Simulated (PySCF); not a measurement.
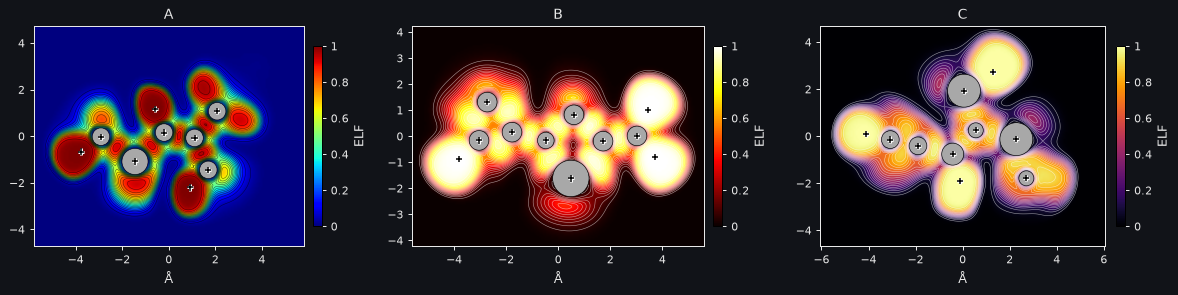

The electron localisation function of 3 systems, each on a plane through atoms (crosses mark nuclei in the plane; grey discs cover the cores).

Method: PySCF, PBE0/pcSseg-1, SCF density, gas phase, non-relativistic.

System 1: C2H9BN2Si2 (SMILES C#CBN([SiH3])[SiH2]N), the plane of atoms N4, Si6 and N7. Geometry: GFN2-xTB.

| atom | x (Å) | y (Å) | z (Å) |
| --- | --- | --- | --- |
| C | 3.3585 | 0.7025 | 0.8971 |
| C | 2.1753 | 0.7843 | 0.6866 |
| B | 0.6864 | 0.9083 | 0.4223 |
| N | -0.1102 | -0.2430 | 0.2503 |
| Si | 0.6355 | -1.8306 | 0.3524 |
| Si | -1.8419 | -0.1355 | -0.0684 |
| N | -2.5194 | 1.4431 | -0.1197 |
| H | 4.3926 | 0.6332 | 1.0816 |
| H | 0.2049 | 1.9806 | 0.3623 |
| H | 1.1630 | -2.0183 | 1.7054 |
| H | -0.4245 | -2.8036 | 0.0770 |
| H | 1.6901 | -1.9249 | -0.6578 |
| H | -2.0657 | -0.6959 | -1.4007 |
| H | -2.5282 | -0.8150 | 1.0292 |
| H | -2.2034 | 2.0738 | -0.8388 |
| H | -2.6210 | 1.9499 | 0.7449 |

System 2: C6H12O2SSi, the plane of atoms C4, C3 and H14. Geometry: GFN2-xTB.

```xyz
22

C     2.7858    2.2928    0.0658
S     2.5458    0.5916   -0.5236
C     1.0763    0.2014    0.3659
C     0.4824   -0.9880    0.3782
C     1.0053   -2.1741   -0.3673
C    -0.7991   -1.1868    1.1368
Si   -2.3218   -0.8691    0.0316
C    -2.2564    0.9702   -0.5198
O    -1.7225    1.8834    0.0595
O    -2.9214    1.1557   -1.6659
H     1.8930    2.8755   -0.1432
H     3.6336    2.6983   -0.4772
H     2.9982    2.2807    1.1315
H     0.6633    1.0432    0.8976
H     0.2687   -2.5183   -1.0931
H     1.2061   -2.9962    0.3200
H     1.9243   -1.9216   -0.8902
H    -0.8375   -0.4981    1.9826
H    -0.8329   -2.2003    1.5369
H    -2.3352   -1.6697   -1.1921
H    -3.5662   -1.0421    0.7882
H    -2.9001    2.0909   -1.9377
```

System 3: C6H9NSi, the plane of atoms C3, C2 and Si8. Geometry: GFN2-xTB.

| atom | x (Å) | y (Å) | z (Å) |
| --- | --- | --- | --- |
| C | -3.1550 | -0.4219 | 0.0367 |
| C | -1.8977 | -0.0254 | -0.0016 |
| C | -0.6377 | -0.8426 | 0.1445 |
| N | 0.2799 | 0.2872 | -0.0105 |
| C | 1.6115 | 0.1737 | 0.0302 |
| C | 2.8153 | 0.6784 | -0.0243 |
| C | 2.7280 | -0.8080 | 0.1979 |
| Si | -0.8926 | 1.5630 | -0.2247 |
| H | -3.4307 | -1.4554 | 0.1879 |
| H | -3.9691 | 0.2736 | -0.0830 |
| H | -0.5060 | -1.5964 | -0.6381 |
| H | -0.5365 | -1.3307 | 1.1190 |
| H | 3.4766 | 1.4982 | -0.1358 |
| H | 2.9379 | -1.2262 | 1.1802 |
| H | 2.9702 | -1.4956 | -0.6100 |
| H | -0.8795 | 2.1885 | -1.5466 |
| H | -0.9215 | 2.5515 | 0.8527 |

**Which map belongs to which system?**

Panel A is system 2, C6H12O2SSi: the plane holds C, S and H. C–C (1.33 Å): the ELF peaks at about 0.90 between the atoms; a short, multiple covalent bond. Panel B is system 3, C6H9NSi: the plane holds C, N, Si and H. C–C (1.31 Å): the ELF peaks at about 0.85 between the atoms; a multiple bond. Panel C is system 1, C2H9BN2Si2: the plane holds C, B, N, Si and H. C–C (1.20 Å): the ELF peaks at about 0.85 between the atoms: a multiple bond.

Run times: 3 timed runs behind this (PBE0/pcSseg-1 NMR shielding; inputs of 16 to 22 atoms) took 33 s to 2.1 min of wall time each, on one thread of Arm Neoverse N1 or Intel Xeon 6975P-C. The hosts were shared, so the times are rough.
